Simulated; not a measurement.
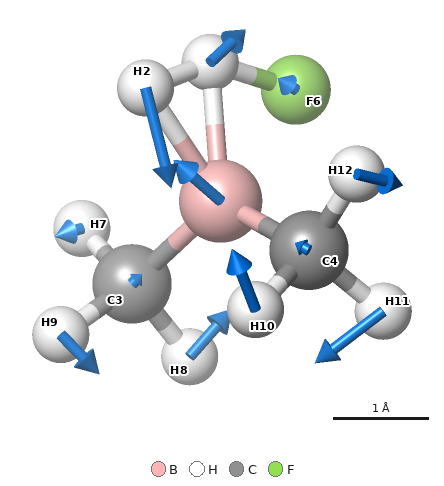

A saddle-point search of C₂H₈BF (coarse preliminary run). The starting structure is drawn; blue arrows show the displacements, magnified 10 times. The two geometries are superimposed by the best rigid fit.

Style: ball-and-stick. Shown from a free direction.

The reaction that was planned forms B1–F6, H2–H5 and breaks B1–H2, H5–F6 (atoms numbered from 1 in input order).

Theory: RKS PBE0-D4/def2-SVP.

Q: Which element moves most?

A: Hydrogen: up to 0.11 Å, against 0.08 Å for boron.

Q: What happened in the run?

A: The largest move after the best rigid fit is that of an H atom, 0.11 Å. Largest moves by element: H 0.11 Å, B 0.08 Å, F 0.03 Å, C 0.02 Å. Among the contacts that change: B–H 1.514 → 1.343 Å, H–H 0.982 → 1.058 Å, F–H 1.209 → 1.140 Å. Among the angles between lasting bonds that change: C–B–C 126.5° → 124.2°. The search converged after 11 steps with a largest force component of 0.0072 eV/Å and a curvature of −9.55 eV/Å² along the mode that it followed. The run took about 100 core-seconds on a shared host.
